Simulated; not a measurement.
# SnPb$_{5}$S$_{6}$: single-point calculation

SnPb$_{5}$S$_{6}$ (12 atoms in the cell), computed with DFT PBE, scalar-relativistic, plane waves, PAW, no spin polarisation.

The structure was made by a generator, so it may or may not be a known phase. Figures and captions count atoms from 1; the log counts them from 0 in places.

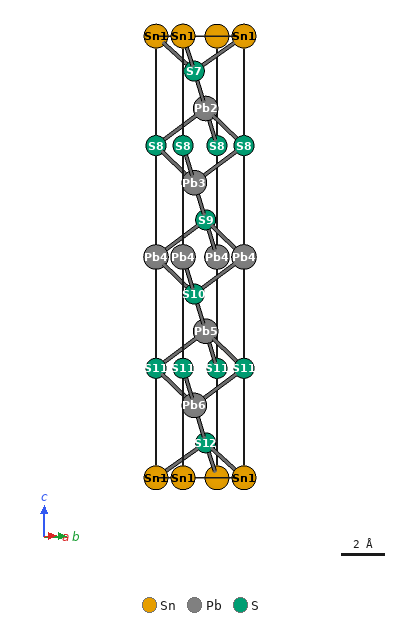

The structure as given in the input (ball-and-stick view of the cell of the calculation, seen at an oblique angle; atoms are numbered from 1 in the order of the input). An atom can appear more than once, as a periodic image. Near neighbours in the periodic cell (some may lie outside the picture): Sn has 6 S at 2.94 Å; Pb has 6 S at 3.00 to 3.01 Å; S has 3 Pb at 3.01 Å and 3 Sn at 2.94 Å; S has 6 Pb at 3.00 Å.

**Key numbers**

| quantity | value |
| --- | --- |
| outcome | converged |
| space group (tolerance 0.01 Å) | P-3m1 (164) |
| electrons treated | 120 |
| free energy | −70974.9281 eV |
| Fermi energy | 8.153 eV |
| gap on the k-point mesh | 0.30 eV |
| hardware | 4 threads of Intel Xeon @ 2.50GHz (Skylake/Cascade Lake), 128 GiB of memory available, shared host |
| wall time | 23 s (CPU time 87 s) |
| peak memory | 1.2 GiB |

**Remarks**

Spin–orbit coupling is left out, which matters for Pb.

**The input**
```yaml
crystal:
  lattice:
    - [4.2306368829, 2.89e-08, 0.0]
    - [-2.1153184665, 3.6638390004, 0.0]
    - [0.0, 0.0, 20.7312934]
  atoms:
    - { symbol: Sn, position: [0.0, 0.0, 0.0] }
    - { symbol: Pb, position: [0.3333333333, 0.6666666667, 0.836145] }
    - { symbol: Pb, position: [0.6666666667, 0.3333333333, 0.668059] }
    - { symbol: Pb, position: [0.0, 0.0, 0.5] }
    - { symbol: Pb, position: [0.3333333333, 0.6666666667, 0.331941] }
    - { symbol: Pb, position: [0.6666666667, 0.3333333333, 0.163855] }
    - { symbol: S, position: [0.6666666667, 0.3333333333, 0.920763] }
    - { symbol: S, position: [0.0, 0.0, 0.752174] }
    - { symbol: S, position: [0.3333333333, 0.6666666667, 0.584041] }
    - { symbol: S, position: [0.6666666667, 0.3333333333, 0.415959] }
    - { symbol: S, position: [0.0, 0.0, 0.247826] }
    - { symbol: S, position: [0.3333333333, 0.6666666667, 0.079237] }
basis:
  ecutwfc: 420
kpoints:
  mp_grid: { grid: [12, 12, 2] }
hamiltonian:
  xc: pbe
scf:
  occupations: { method: gaussian, width: 0.01 }
output:
  forces: false
  stress: false
  eigenvalues: true
  eigenstates:
    kpoints:
      - [0.0, 0.5, 0.0]
      - [0.013466535, 0.493266732, 0.0]
      - [-0.013466535, 0.506733268, 0.0]
      - [0.0, 0.511662362, 0.0]
      - [0.0, 0.488337638, 0.0]
      - [0.0, 0.5, 0.065989756]
      - [0.0, 0.5, -0.065989756]
      - [0.009522279, 0.503485396, 0.0]
      - [-0.009522279, 0.496514604, 0.0]
      - [0.009522279, 0.495238861, 0.046661804]
      - [-0.009522279, 0.504761139, -0.046661804]
      - [0.0, 0.508246535, 0.046661804]
      - [0.0, 0.491753465, -0.046661804]
      - [0.007774908, 0.502845814, 0.038099204]
      - [-0.007774908, 0.497154186, -0.038099204]
      - [0.0, 0.0, 0.0]
      - [0.013466535, -0.006733268, 0.0]
      - [-0.013466535, 0.006733268, 0.0]
      - [0.0, 0.011662362, 0.0]
      - [0.0, -0.011662362, 0.0]
      - [0.0, 0.0, 0.065989756]
      - [0.0, 0.0, -0.065989756]
      - [0.009522279, 0.003485396, 0.0]
      - [-0.009522279, -0.003485396, 0.0]
      - [0.009522279, -0.004761139, 0.046661804]
      - [-0.009522279, 0.004761139, -0.046661804]
      - [0.0, 0.008246535, 0.046661804]
      - [0.0, -0.008246535, -0.046661804]
      - [0.007774908, 0.002845814, 0.038099204]
      - [-0.007774908, -0.002845814, -0.038099204]
    e_range: [-1.799188, 1.799188]
checkpoint:
  read: start.run
  write: ck
  compress: false
  write_wavefunctions: false
  write_every: 100000
```

Command:
```bash
dft run input.yaml --threads 4 --pin off --max-ram 8192MiB --backend cpu --events-out ev --progress --plain --runs-dir out
```

**Log**
```
Warning: checkpoint.read: basis.xc_grid differs: saved 2, current 1 (points along each axis for each point of the dense box; where the key is left out runs that use forces, runs that use the stress, dielectric runs by a finite field, finite-displacement phonons, runs of phonons.displacement_patterns under a GGA or a meta-GGA, phonons by method: dfpt, dielectric runs by the response, runs on support functions, runs on PAW files under a meta-GGA or a hybrid on one, runs at kind: all_electron or under a hybrid on a GGA, runs under a text's formulas of a gradient, and runs on PAW files that evaluate rPW86 or Becke's exchange or LYP's correlation can take a finer level, which can go by the root key accuracy; a number is taken as typed: the saved number, typed, holds this deck to the state's level, where the deck is accepted there); the SCF iterates at this deck's level from the saved density; a trajectory continued from that state goes on on another energy surface; basis.xc_grid: 2, typed and accepted, keeps it on the saved one
Engine: dft, x86_64-unknown-linux-gnu
Pseudopotentials: kind: paw
Pseudopotential: Sn, paw, valence charge 14, recommended cutoff 420 eV (normal), Sn.paw
Pseudopotential: Pb, paw, valence charge 14, recommended cutoff 420 eV (normal), Pb.paw
Pseudopotential: S, paw, valence charge 6, recommended cutoff 420 eV (normal), S.paw
Functional definition: PBE
  parameter kappa = 0.804
  parameter beta = 0.06672455060314922
  exchange = pbe_x(kappa = kappa, mu = beta*pi^2/3)
  correlation = pbe_c(beta = beta)
Crystal: 12 atoms, lattice volume = 321.343 Å³
Basis set: ecut = 420 eV, 6231 PW (Γ)
Bands: 72, of which v1, the nominal top of the filled ones, is band 60 counted from 1 (59 counted from 0)
Symmetry: 12 space group operations
Space group: P-3m1 (ITA 164), of the structure as read, at distance tolerance 6.8e-5 Å
k-points: 38 of 288
Non-local potential: Sn, projectors of the file, l = 0: 2, l = 1: 2, l = 2: 2, l = 3: 2
Non-local potential: Pb, projectors of the file, l = 0: 2, l = 1: 2, l = 2: 2, l = 3: 2
Non-local potential: S, projectors of the file, l = 0: 2, l = 1: 2, l = 2: 2
PAW form: soft (Blöchl's): semilocal exchange-correlation on the pseudo side does not see the compensation charge
PAW one-centre angular grid: Sn, 590 points (default); XC on 64 Gauss nodes
PAW one-centre angular grid: Pb, 590 points (default); XC on 64 Gauss nodes
PAW one-centre angular grid: S, 110 points (default); XC on 64 Gauss nodes
Initial density: read from a saved state, or passed on in memory by an earlier SCF of this step, an earlier step, the calling program or the single point that the run made first
Initial wavefunctions: pseudopotential atomic-orbital guess
Functional: x = pbe(κ = 0.804, μ = 0.2195149727645171), c = pbe(β = 0.06672455060314922)
iter 1 solved again at ethr=1.00e-7 eV; its pass at ethr=3.10e-3 eV (dr2=1.20e-4 eV) is discarded
SCF iter   1: F=—  HF=-70974.928385 eV  |F-HF|=—  |Δ(HF+E_count)|=         —  Δρ=3.92e-6  dr2=7.69e-8  ethr=1.00e-7  ⟨swp⟩=4.5  Hψ=20449  notcnv=0
preconditioner: auto → Resta (q_TF=auto, 2.315 Å⁻¹)  ε∞=3.5  [insulator: Δε(μ)=0.299 eV  Ē_g=14.252 eV  σ=0.010 eV  W_gap=1.00  n_scr=80 (ndim 8)  ℏωp=22.7 eV  f_vac=0.001  D(μ)=0.00/eV (n_scr^D=0)  ε∞_Penn≈3.5]
SCF iter   2: F=—  HF=-70974.928149 eV  |F-HF|=—  |Δ(HF+E_count)|=   2.36e-4  Δρ=2.17e-6  dr2=1.72e-8  ethr=6.41e-11  ⟨swp⟩=2.9  Hψ=9985  notcnv=0
iter 3 did not close the SCF: its close was put off for the readings that it lacked (scf_convergence_deferred on its scf_iter line)
SCF iter   3: F=-70974.928149 eV  HF=-70974.928149 eV  |F-HF|=7.44e-9  |Δ(HF+E_count)|=   4.00e-8  Δρ=8.48e-7  dr2=3.29e-9  ethr=1.43e-11  ⟨swp⟩=2.0  Hψ=3882  notcnv=0
iter 4 did not close the SCF: its close was put off for the readings that it lacked (scf_convergence_deferred on its scf_iter line)
SCF iter   4: F=-70974.928149 eV  HF=-70974.928149 eV  |F-HF|=2.76e-10  |Δ(HF+E_count)|=   8.83e-9  Δρ=1.91e-7  dr2=2.25e-10  ethr=2.74e-12  ⟨swp⟩=2.0  Hψ=3870  notcnv=0
iter 5 did not close the SCF: its close was put off for the readings that it lacked (scf_convergence_deferred on its scf_iter line)
SCF iter   5: F=-70974.928149 eV  HF=-70974.928149 eV  |F-HF|=2.91e-11  |Δ(HF+E_count)|=  3.78e-10  Δρ=4.54e-8  dr2=1.97e-11  ethr=1.00e-12  ⟨swp⟩=2.0  Hψ=3464  notcnv=0
SCF iter   6: F=-70974.928149 eV  HF=-70974.928149 eV  |F-HF|=1.46e-11  |Δ(HF+E_count)|=    0.00e0  Δρ=1.50e-8  dr2=9.94e-13  ethr=1.00e-12  ⟨swp⟩=1.0  Hψ=5624  notcnv=0
SCF 1 converged in 6 iterations: F = -70974.928149 eV  dr2 = 9.94e-13
  greatest PAW one-centre occupation: 0.992 electrons in one spin orbital (limit 2), on the Sn atom at site 0 (counted from 0), in its partial waves of l = 2
```

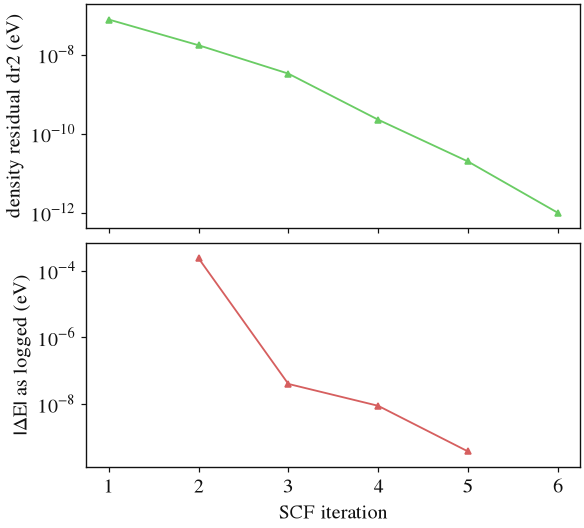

Convergence of the self-consistent field: density residual dr2 and size of the energy change against the SCF iteration. The residual falls at every step.

```
NSCF: frozen V_eff on 30 k-points
SCF converged after 6 iterations
Free energy (F): -70974.928149 eV
Harris-Foulkes:  -70974.928149 eV  (|F-HF|=1.46e-11)
Internal energy: -70974.928149 eV  (E = F + TS)
E sigma→0 (E₀):  -70974.928149 eV
Fermi energy:    8.153436 eV
--- Per-component energies (eV) ---
  E_band       = -431.428049
  E_kinetic    = 2253.361634
  E_local      = -7344.443884  (includes V_loc(G=0)·N_el)
  E_nonlocal   = 1887.720047
  E_hartree    = 3042.249928
  E_xc         = -2070.959125
  E_vxc        = -1283.444702  (∫ρ·V_xc dr)
  E_paw        = -59748.576522  (= ΣΔE_a)
  E_vpaw       = -2029.121214  (= ΣTr[D̂ρ^β])
  E_aug_tail   = 0.000252  (compensation charges beyond the density's cutoff)
  E_ewald      = -8994.280478
  E_smearing   = -0.000000  (= −TS)
  E_closure    = 0.000000  (closes the sum)
  Σ components = -70974.928149   (vs F -70974.928149, Δ=0.00e0)
--- Band table (eV; the first three rows and the last of 38) ---
  k-point 0: bands = ["-13.4504", "-13.4412", "-13.4412", "-13.4391", "-13.4391", "-8.9226", "-8.9226", "-8.9194", "-8.9194", "-8.9141", "-8.9141", "-8.9100", "-8.9100", "-8.9099", "-8.9096", "-8.9093", "-8.9093", "-8.9078", "-8.9065", "-8.9051", "-8.8935", "-8.8935", "-8.8927", "-8.8927", "-8.8857", "-8.8857", "-8.8769", "-8.8769", "-8.8691", "-8.8691", "-5.4220", "-5.2099", "-5.1992", "-4.6709", "-4.6515", "-4.2903", "-0.7087", "-0.1488", "0.1452", "1.0939", "1.4246", "2.3264", "5.8236", "5.8236", "5.8489", "5.8962", "5.8962", "5.9232", "5.9232", "6.0445", "6.0445", "6.1141", "6.1141", "6.2186", "6.2186", "6.3679", "6.3777", "7.1961", "7.2696", "7.9799", "8.3028", "9.3163", "9.5072", "9.8440", "9.8440", "10.3935", "10.3935", "10.4880", "10.4880", "11.2088", "11.3698", "11.8119"]
  k-point 1: bands = ["-13.4504", "-13.4412", "-13.4412", "-13.4391", "-13.4391", "-8.9226", "-8.9226", "-8.9194", "-8.9194", "-8.9141", "-8.9141", "-8.9100", "-8.9100", "-8.9098", "-8.9097", "-8.9093", "-8.9093", "-8.9077", "-8.9066", "-8.9051", "-8.8935", "-8.8935", "-8.8927", "-8.8927", "-8.8857", "-8.8857", "-8.8769", "-8.8769", "-8.8691", "-8.8691", "-5.3681", "-5.3644", "-4.9637", "-4.9477", "-4.4125", "-4.3881", "-0.6225", "-0.3876", "0.4695", "0.7917", "1.5851", "2.2958", "5.8256", "5.8256", "5.8794", "5.8794", "5.9572", "5.9572", "5.9840", "6.0082", "6.0082", "6.0239", "6.1404", "6.1404", "6.2095", "6.2095", "6.7919", "6.8218", "7.5838", "7.7198", "8.6359", "8.8082", "9.9272", "9.9272", "10.0876", "10.0876", "10.1793", "10.3659", "11.0392", "11.0392", "11.1002", "11.1002"]
  k-point 2: bands = ["-13.4499", "-13.4416", "-13.4402", "-13.4398", "-13.4392", "-8.9269", "-8.9230", "-8.9196", "-8.9165", "-8.9165", "-8.9121", "-8.9112", "-8.9102", "-8.9084", "-8.9074", "-8.9072", "-8.9066", "-8.9065", "-8.9059", "-8.9037", "-8.8973", "-8.8961", "-8.8934", "-8.8924", "-8.8868", "-8.8855", "-8.8790", "-8.8766", "-8.8721", "-8.8687", "-5.3724", "-5.1613", "-5.1513", "-4.6305", "-4.6093", "-4.2571", "-0.6560", "-0.1296", "0.1584", "1.0170", "1.3260", "2.1787", "5.4739", "5.5726", "5.6552", "5.7381", "5.7714", "5.7964", "5.8354", "5.8576", "5.9121", "6.0445", "6.0481", "6.1031", "6.2496", "6.6070", "6.7185", "7.1881", "7.3745", "7.5843", "8.6964", "9.1504", "9.2747", "10.0085", "10.2282", "10.4301", "10.5744", "10.7029", "10.8845", "10.8930", "11.2054", "11.4030"]
  k-point 37: bands = ["-13.4478", "-13.4478", "-13.4413", "-13.4341", "-13.4341", "-8.9688", "-8.9681", "-8.9672", "-8.9672", "-8.9346", "-8.9346", "-8.9018", "-8.9000", "-8.9000", "-8.8976", "-8.8976", "-8.8970", "-8.8950", "-8.8925", "-8.8925", "-8.8923", "-8.8880", "-8.8864", "-8.8864", "-8.8826", "-8.8721", "-8.8721", "-8.8654", "-8.8654", "-8.8646", "-4.0765", "-4.0765", "-3.9628", "-3.9627", "-3.9583", "-3.9583", "-0.2088", "-0.2088", "-0.1995", "-0.1995", "-0.1993", "0.9353", "3.7172", "3.7172", "3.7510", "3.8083", "3.8083", "3.8227", "4.8521", "4.8521", "4.8651", "4.8884", "4.8884", "4.9891", "6.4940", "6.4940", "6.5363", "6.5363", "6.5368", "6.9976", "10.0523", "10.0523", "10.0734", "10.0913", "10.1323", "10.1323", "11.5761", "11.5852", "11.5852", "11.6263", "11.6846", "11.6846"]
```
